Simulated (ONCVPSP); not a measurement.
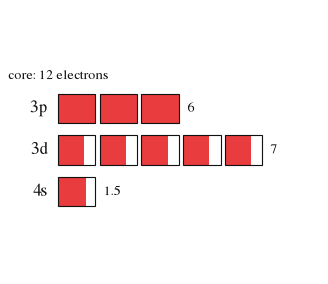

*The valence shells of the reference configuration: a box for each of the 2l + 1 orbitals, shaded by the share of the shell that is filled, with the electron count at the right.*

Co: pseudopotential generation

- system: cobalt (Co, Z = 27), core [Ne] 3s2, reference valence 3p6 3d7 4s1.5 (an ion of charge +0.5), valence charge 15.
- method: ONCV potential, LDA (Perdew-Zunger), scalar-relativistic, made with ONCVPSP 4.0.1

### The input
```
# ATOM AND REFERENCE CONFIGURATION
# atsym  z   nc   nv     iexc    psfile
  Co 27.00    4    3        3      upf
#
#   n    l    f
    1    0    2.00
    2    0    2.00
    2    1    6.00
    3    0    2.00
    3    1    6.00
    3    2    7.00
    4    0    1.50
#
# PSEUDOPOTENTIAL AND OPTIMIZATION
# lmax
    2
#
#   l,   rc,      ep,       ncon, nbas, qcut
    0    2.25    0.00    4    7    2.70
    1    1.00    0.00    4    9   13.20
    2    1.10    0.00    4    9   12.00
#
# LOCAL POTENTIAL
# lloc, lpopt,  rc(5),   dvloc0
    4    5    0.70    0.00
#
# VANDERBILT-KLEINMAN-BYLANDER PROJECTORs
# l, nproj, debl
    0    2    0.90
    1    2    0.80
    2    2    3.30
#
# MODEL CORE CHARGE
# icmod, fcfact, rcfact
    3    1.50    1.70
#
# LOG DERIVATIVE ANALYSIS
# epsh1, epsh2, depsh
   -4.00    5.00    0.02
#
# OUTPUT GRID
# rlmax, drl
    6.00    0.01
#
# TEST CONFIGURATIONS
# ncnf
    4
# nvcnf
#   n    l    f
    3
    3    1    6.00
    3    2    7.00
    4    0    2.00
#
    3
    3    1    6.00
    3    2    7.00
    4    0    1.00
#
    3
    3    1    6.00
    3    2    7.00
    4    0    0.00
#
    4
    3    1    6.00
    3    2    7.00
    4    0    1.00
    4    1    1.00
#
```

Hardware: 1 CPU thread, shared host.

Launched with:
```bash
oncvpsp.x < Co.dat > Co.out
```

### Output (extracts)
```
ONCVPSP  (Optimized Norm-Conservinng Vanderbilt PSeudopotential)
scalar-relativistic version 4.0.1

#   n    l    f        energy (Ha)
    1    0    2.00    -2.7859742E+02
    2    0    2.00    -3.3121515E+01
    2    1    6.00    -2.8431137E+01
    3    0    2.00    -3.8999145E+00
    3    1    6.00    -2.5639978E+00
    3    2    7.00    -4.6608516E-01
    4    0    1.50    -3.4010851E-01

Reference configufation results
  iterations    27
  all-electron total energy (Ha)   -1.39063703D+03

Begin loop to  construct optimized pseudo wave functions
and semi-local pseudopoentials for all angular momenta

   Wellstate for l =  0  n =  5
     eigenvalue =   0.5599
     asymptotic potential =   1.0599
     half-point radius =  4.1553

Calculating optimized projector #   1

 for l=   0

    Fraction of norm inside rc  0.365142
    Optimizing pswf for qcut=   2.70 a_B^-1,  ecut=   3.66 Ha
    Residual kinetic energy error=  3.51D-03 Ha

    Energy error per electron        Cutoff
         Ha          eV             Ha
         0.01000     0.27211        2.72
         0.00100     0.02721        8.31
         0.00010     0.00272       20.96
         0.00001     0.00027       25.14

Calculating optimized projector #   2

 for l=   0

    Fraction of norm inside rc  0.231016
    Optimizing pswf for qcut=   2.70 a_B^-1,  ecut=   3.66 Ha
    Residual kinetic energy error=  1.18D-02 Ha

    Energy error per electron        Cutoff
         Ha          eV             Ha
         0.01000     0.27211        3.74
         0.00100     0.02721        8.88
         0.00010     0.00272       20.44
         0.00001     0.00027       33.98

WARNING wellstate: negative energy specified for n= 4 l=  1
WARNING scattering state with energy  0.25000000
WARNING will be used for the first projector

   Wellstate for l =  1  n =  4
     eigenvalue =   0.2500
     asymptotic potential =   0.7500
     half-point radius =  2.4823

Calculating optimized projector #   1

 for l=   1

    Fraction of norm inside rc  0.749037
    Optimizing pswf for qcut=  13.20 a_B^-1,  ecut=  87.15 Ha
    Residual kinetic energy error=  6.99D-07 Ha

    Energy error per electron        Cutoff
         Ha          eV             Ha
         0.01000     0.27211       28.13
         0.00100     0.02721       35.25
         0.00010     0.00272       60.87
         0.00001     0.00027       74.47

Calculating optimized projector #   2

 for l=   1

    Fraction of norm inside rc  0.055388
    Optimizing pswf for qcut=  13.20 a_B^-1,  ecut=  87.15 Ha
    Residual kinetic energy error=  2.89D-07 Ha

    Energy error per electron        Cutoff
         Ha          eV             Ha
         0.01000     0.27211       22.72
         0.00100     0.02721       30.72
         0.00010     0.00272       39.54
         0.00001     0.00027       69.44

   Wellstate for l =  2  n =  5
     eigenvalue =   2.8339
     asymptotic potential =   3.3339
     half-point radius =  2.7593

Calculating optimized projector #   1

 for l=   2

    Fraction of norm inside rc  0.631409
    Optimizing pswf for qcut=  12.00 a_B^-1,  ecut=  71.97 Ha
    Residual kinetic energy error=  1.89D-04 Ha

    Energy error per electron        Cutoff
         Ha          eV             Ha
         0.01000     0.27211       55.38
         0.00100     0.02721       64.93
         0.00010     0.00272       93.74
         0.00001     0.00027      253.10

Calculating optimized projector #   2

 for l=   2

    Fraction of norm inside rc  0.063691
    Optimizing pswf for qcut=  12.00 a_B^-1,  ecut=  71.97 Ha
    Residual kinetic energy error=  3.09D-04 Ha

    Energy error per electron        Cutoff
         Ha          eV             Ha
         0.01000     0.27211       54.68
         0.00100     0.02721       66.45
         0.00010     0.00272       96.78
         0.00001     0.00027      277.68

Construct Vanderbilt / Kleinmman-Bylander projectors

B matrix Hermiticity error, ll=   0
   1   2    4.0325E-05

  Orthonormal projector coefficients  9.8204E+00  6.7086E-01

B matrix Hermiticity error, ll=   1
   1   2    3.7751E-04

  Orthonormal projector coefficients  1.2061E+01  1.8365E+00

B matrix Hermiticity error, ll=   2
   1   2   -3.3944E-04

  Orthonormal projector coefficients -7.5830E+00 -3.4838E+00

Model core correction analysis
  based on d2Exc/dn_idn_j

d2excae - all-electron derivatives

   -3.689671D-02   -2.823874D-02   -3.110023D-03
   -2.823878D-02   -2.573698D-02   -8.033778D-03
   -3.109760D-03   -8.031258D-03   -3.427705D-02

d2excps - pseudofunction derivatives with no core correction

   -4.461205D-02   -3.568697D-02   -2.953517D-03
   -3.568723D-02   -3.116691D-02   -8.171285D-03
   -2.953530D-03   -8.169140D-03   -3.441509D-02

rms 2nd derivative error    4.714894E-03

rmatch, rhocmatch    0.4112   42.9907

Teter function model core charge with specified parameters

d2excps - pseudofunction derivatives with core correction

   -4.087646D-02   -3.325738D-02   -2.920813D-03
   -3.325750D-02   -2.948194D-02   -8.149668D-03
   -2.920822D-03   -8.147521D-03   -3.441467D-02

rms 2nd derivative error    2.988028E-03

Pseudoatom total energy -106.427513

Diagnostic tests using Vanderbilt-Kleinman-Bylander pseudopotentials
  1 or more projectors used as specified by nproj input data

   l    rcore       rmatch      e in        delta e   norm test  slope test

   0   2.2617911   2.3304640  -0.3401085  -0.0000008   1.0000203   1.0000463
   0   2.2617911   2.3304640   0.5598915   0.0000005   1.0001075   1.0001075

   1   1.0025986   1.0330397  -2.5639978  -0.0000259   1.0001765   1.0002161
   1   1.0025986   1.0330397   0.2500000   0.0000278   1.0004191   1.0004191

   2   1.1033030   1.1368017  -0.4660852  -0.0000022   1.0001110   1.0001167
   2   1.1033030   1.1368017   2.8339148   0.0000433   1.0003559   1.0003559

 Testing for bound ghosts
   n   l    E NL Schr. Eq   E Basis Diag.   E Cutoff

       0                       -9.399388     36.48  WARNING - GHOST(-)
   1   0       -0.340109       -0.337279     36.48

   2   1       -2.564024       -2.563292    393.17

   3   2       -0.466087       -0.452616    363.85

 Testing for highly-localized positive-energy ghosts
       l    <radius>/rc     E Basis Diag.   E Cutoff

Test configuration 0

   n   l     f        eae           eps        diff
   1   0  2.0000 -278.59742003
   2   0  2.0000  -33.12151480
   2   1  6.0000  -28.43113667
   3   0  2.0000   -3.89991453
   3   1  6.0000   -2.56399780   -2.56402372   -2.59D-05
   3   2  7.0000   -0.46608516   -0.46608738   -2.22D-06
   4   0  1.5000   -0.34010851   -0.34010928   -7.73D-07

    Total energies and differences
      AE_ref= -1.39063703D+03  AE_tst= -1.39063703D+03  dif=  0.00D+00
      PS_ref= -1.06427513D+02  PS_tst= -1.06427513D+02  dif=  7.11D-14
      PSP excitation error= -7.11D-14

Test configuration 1

   n   l     f        eae           eps        diff
   1   0  2.0000 -278.44047602
   2   0  2.0000  -32.96763507
   2   1  6.0000  -28.27699050
   3   0  2.0000   -3.74364776
   3   1  6.0000   -2.40753362   -2.40848661   -9.53D-04
   3   2  7.0000   -0.31085962   -0.31134885   -4.89D-04
   4   0  2.0000   -0.20874681   -0.20862720    1.20D-04

    Total energies and differences
      AE_ref= -1.39063703D+03  AE_tst= -1.39077379D+03  dif= -1.37D-01
      PS_ref= -1.06427513D+02  PS_tst= -1.06564251D+02  dif= -1.37D-01
      PSP excitation error= -2.08D-05

Test configuration 2

   n   l     f        eae           eps        diff
   1   0  2.0000 -278.76958175
   2   0  2.0000  -33.28968546
   2   1  6.0000  -28.59965409
   3   0  2.0000   -4.07073877
   3   1  6.0000   -2.73499410   -2.73384813    1.15D-03
   3   2  7.0000   -0.63522132   -0.63461637    6.05D-04
   4   0  1.0000   -0.48068046   -0.48092836   -2.48D-04

    Total energies and differences
      AE_ref= -1.39063703D+03  AE_tst= -1.39043218D+03  dif=  2.05D-01
      PS_ref= -1.06427513D+02  PS_tst= -1.06222588D+02  dif=  2.05D-01
      PSP excitation error= -7.49D-05

Test configuration 3

   n   l     f        eae           eps        diff
   1   0  2.0000 -279.15150737
   2   0  2.0000  -33.66063811
   2   1  6.0000  -28.97155651
   3   0  2.0000   -4.44783560
   3   1  6.0000   -3.11230055   -3.10802574    4.27D-03
   3   2  7.0000   -1.00664548   -1.00441620    2.23D-03

    Total energies and differences
      AE_ref= -1.39063703D+03  AE_tst= -1.38980433D+03  dif=  8.33D-01
      PS_ref= -1.06427513D+02  PS_tst= -1.05593981D+02  dif=  8.34D-01
      PSP excitation error= -8.28D-04

Test configuration 4

   n   l     f        eae           eps        diff
   1   0  2.0000 -278.50832170
   2   0  2.0000  -33.03200975
   2   1  6.0000  -28.34155401
   3   0  2.0000   -3.81130673
   3   1  6.0000   -2.47530343   -2.47403773    1.27D-03
   3   2  7.0000   -0.37659343   -0.37583335    7.60D-04
   4   0  1.0000   -0.25129606   -0.25150908   -2.13D-04
   4   1  1.0000   -0.08306239   -0.08307412   -1.17D-05

    Total energies and differences
      AE_ref= -1.39063703D+03  AE_tst= -1.39061104D+03  dif=  2.60D-02
      PS_ref= -1.06427513D+02  PS_tst= -1.06401469D+02  dif=  2.60D-02
      PSP excitation error= -4.89D-05
```

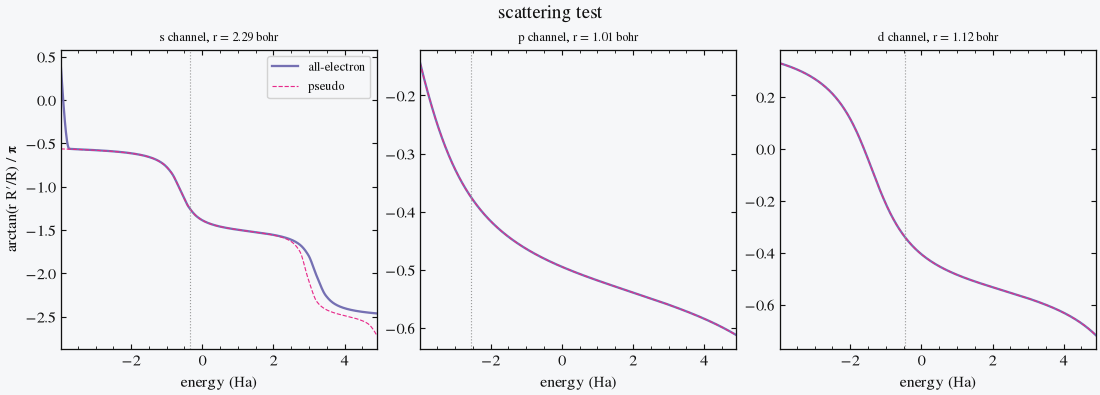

*Unwrapped phase arctan(r R′/R) in units of π against energy, all-electron (solid) and pseudo (dashed); the pseudo phase is matched to the all-electron one at the reference energy. Here R(r) is the radial function. A near-vertical step is a level narrower than the spacing of the points behind the curves. The dotted line marks the reference energy of the channel. Not drawn: f: not judged.*

- Ghost states: Going away from the reference energies, the phases part by more than π/2 in: s at about -3.9 Ha (below its reference energy, pseudo phase lower, at the 3s core level, which only the all-electron atom has). Such a step is either a state that only one of the two atoms has or an ordinary level shifted in energy. The separate test gives: GHOST(-) flagged for s at -255.8 eV; no localised positive-energy state flagged. The bound ghosts lie below the range of the plot.
- Range over which the phases agree within 0.05 rad: s: between about -3.8 and 2.4 Ha; p: over the whole range drawn; d: over the whole range drawn.

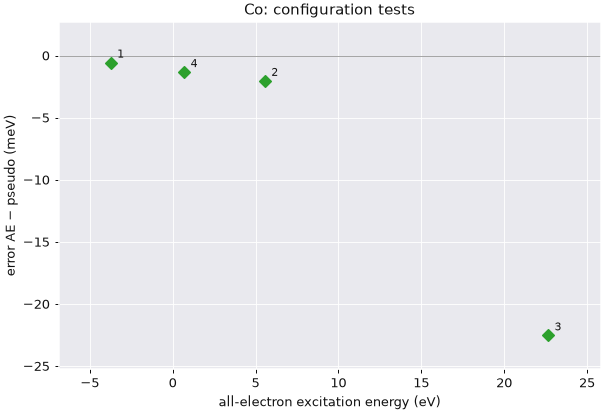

*Errors, all-electron minus pseudo, of the energies of valence configurations relative to the unpolarised reference 3p6 3d7 4s1.5. Points: 1 = 3p6 3d7 4s2; 2 = 3p6 3d7 4s1; 3 = 3p6 3d7 4s0; 4 = 3p6 3d7 4s1 4p1.*

- Worst configuration: 3p6 3d7 4s0 (charge +2): the error is -23 meV on an all-electron energy of +22.66 eV relative to the reference, or 0.099 %.
- Configurations within 10 meV and within 50 meV: 3 and 4 of 4. The potential isn't sound: its ghost test gives GHOST(-) flagged for s at -255.8 eV; no localised positive-energy state flagged.

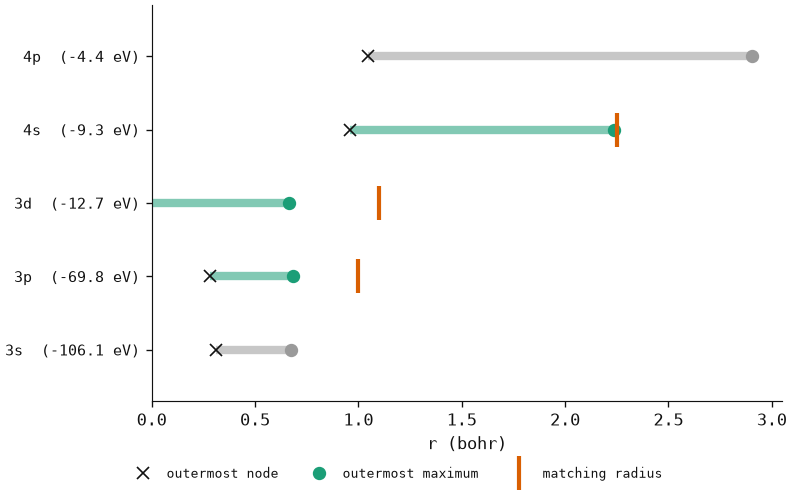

*Outer shells of the all-electron reference atom: each bar runs from the outermost node (or the nucleus) to the outermost maximum of u(r); the tick is the radius chosen for the pseudo-wave. Shells without a tick have no pseudo-wave of their own. Levels, nodes and maxima are from ld1.x, scalar-relativistic.*

- Radii against the shells: 3p: 1.00 bohr, outside the maximum; 3d: 1.10 bohr, outside the maximum; 4s: 2.25 bohr, outside the maximum.

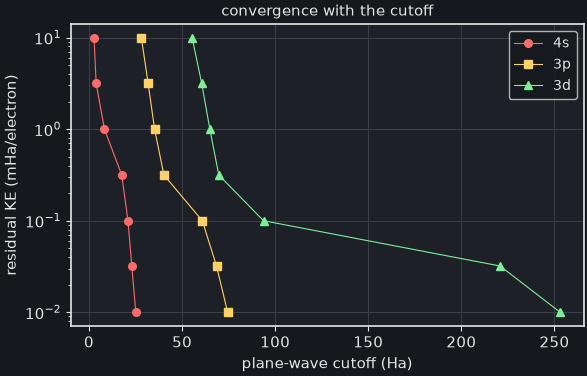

*Residual kinetic energy of the pseudo-waves (the first of each channel, and further valence shells) beyond the plane-wave cutoff, as the generator prints it.*

- Hardest wave at 1 mHa per electron: 3d, with rc = 1.10 bohr and qcut = 12 1/bohr. The optimisation minimises, but can't always remove, the kinetic energy above qcut²/2 = 72.0 Ha, and a larger rc would as a rule soften the wave at some cost in transferability.
- Cutoffs for 1 mHa per electron: 3d: 65 Ha; 3p: 35 Ha; 4s: 8.3 Ha.
- Cutoffs for the occupied states: 65 Ha for 1 mHa and 94 Ha for 0.1 mHa per electron. The first is set by 3d.

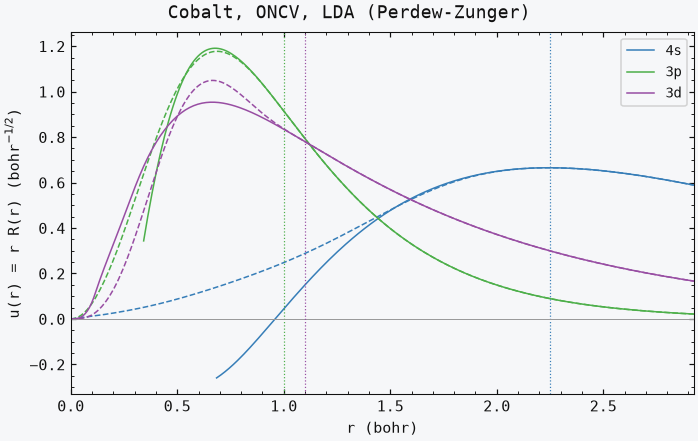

*Pseudo-waves (dashed) against the all-electron radial functions (solid). Dotted lines mark the matching radii. The innermost oscillations of some all-electron curves aren't drawn.*

Pseudo-waves: 4s has no node; 3p has no node; 3d has no node.

### Key numbers

- outcome: generated, with a ghost state
- cutoffs needed: 65 Ha and 94 Ha (the cutoffs at which the residual kinetic energy of the hardest occupied pseudo-wave falls to 1 and 0.1 mHa per electron)
- ghost test: GHOST(-) flagged for s at -255.8 eV; no localised positive-energy state flagged
- largest excitation error: -23 meV (all-electron minus pseudo) for 3p6 3d7 4s0, out of 4 test configurations
- rms error of d²Exc/dni dnj: 4.71 mHa without and 2.99 mHa with the model core
- range over which the phases arctan(r R′/R) at the test radius agree within 0.05 rad (a looser test near the poles than one of phase shifts): s: between about -3.8 and 2.4 Ha; p: over the whole range computed; d: over the whole range computed; f: not judged, local potential alone
- wall time: 4.7 s

### Notes

The potential has a bound ghost state, so it can't be used as it stands. Warnings of the program, in the generation or the tests: wellstate: negative energy specified for n= 4 l= 1.
